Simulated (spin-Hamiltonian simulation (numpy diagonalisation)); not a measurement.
# Simulated EPR of Mn²⁺

A spin Hamiltonian for Mn²⁺, solved numerically at 9.5 GHz and averaged over a powder, gives this EPR spectrum. It is a simulation with set parameters, not a fit to a sample.

Parameters: spin S = 5/2; g = 2.0109, 2.0092 and 2.0091 along x, y and z; D = 52.0 MHz; A(⁵⁵Mn) = −249, −251 and −243 MHz along x, y and z; line width 0.8 mT from peak to peak.

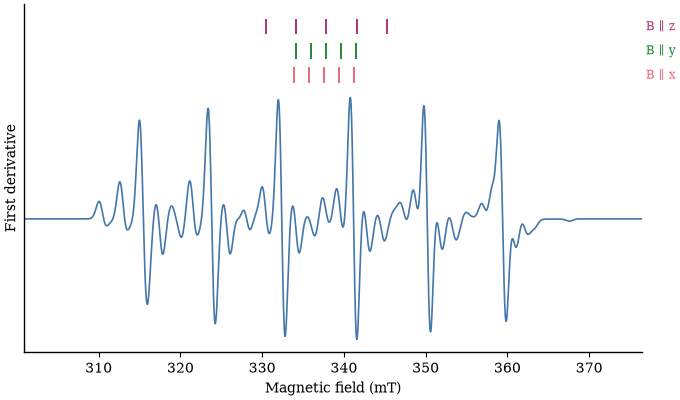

The marks above the curve show where single crystallites absorb with the field along the named axis, hyperfine splitting left out. The ⁵⁵Mn nucleus (spin 5/2) splits each transition into 6 lines about 8.9 mT apart.
